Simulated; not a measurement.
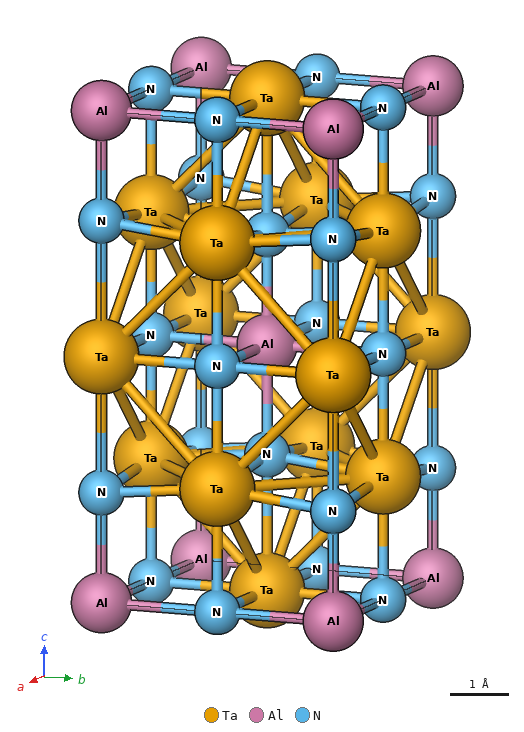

Structure drawing (ball-and-stick), viewed slightly off an axis. The frame is the conventional unit cell; atoms at its boundary are shown with their periodic copies. Cell: a = 4.37 Å, b = 4.37 Å, c = 8.68 Å, α = 90.00°, β = 90.00°, γ = 90.00°.

The model was built from a structure type filled with these elements by a generator (whether the compound takes this form wasn't checked). Earlier steps of the study, as a rule a relaxation of our own, may have changed the cell and positions, so they can lie some per cent off the listed ones. The program was used for an electronic-structure calculation on it.

Notes on the structure:

The solid is Ta3AlN4. Symmetry: I4/mmm (No. 139), body-centred tetragonal lattice. In the cell are 6 Ta, 2 Al, 8 N, which makes 2 formula units.

Run with DFT PBE, scalar-relativistic, plane waves, PAW and these settings: plane waves up to 420 eV, k-points about 0.17 Å⁻¹ apart, Gaussian smearing of 0.1 eV, no spin polarisation.

What is the band gap, if any?

A metal: bands cross the Fermi level.

State the Bader charges by element.

Ta +1.70 to +1.91 e; Al +2.43 e; N -2.01 to -1.97 e.

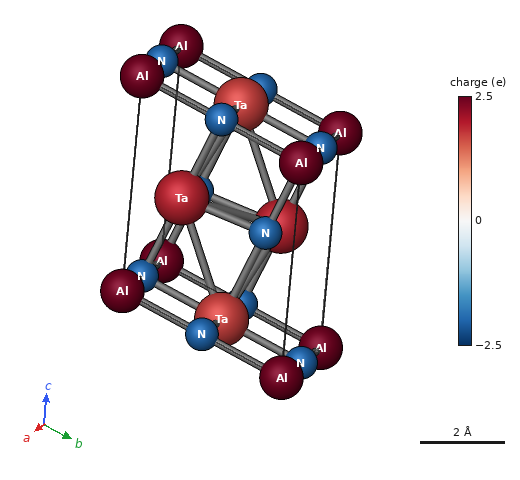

The atoms coloured by those charges. The run's cell of 8 atoms is drawn in a reduced setting, so axes and origin can differ from the first picture.

Do the forces and the stress vanish for this geometry?

Yes. The largest force is 0.01 eV/Å. The pressure is 0.0 GPa, close to zero.

The PBE single point behind this (8 atoms in its input) took 7.3 min on one thread of Intel Xeon at 2.5 GHz (Skylake/Cascade Lake), with a peak memory of 0.98 GiB. Command: `dft run input.yaml --threads 1 --pin off --max-ram 2560MiB --backend cpu --events-out ev --progress --plain --runs-dir out`. The host was shared with other jobs. The program was a development build.
